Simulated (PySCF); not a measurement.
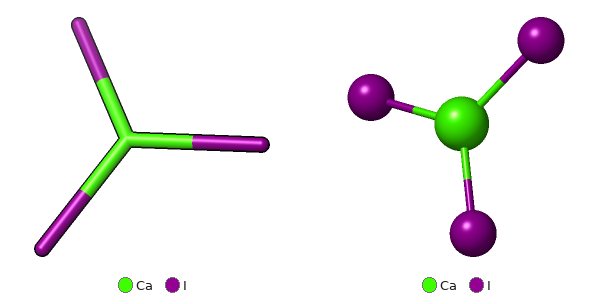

The same structure drawn twice, from different directions.

State: charge −1, singlet. The geometry was computed by an optimisation with PBE0/def2-SVPD with core potentials.

Describe the molecule.

The species is CaI3(-). The point group is D3h. All atoms lie on one plane. Coordination: 1 Ca trigonal planar.

Cost: the calculation behind this (4 atoms in its input) took 75 s of wall time on 4 threads (processor not recorded).
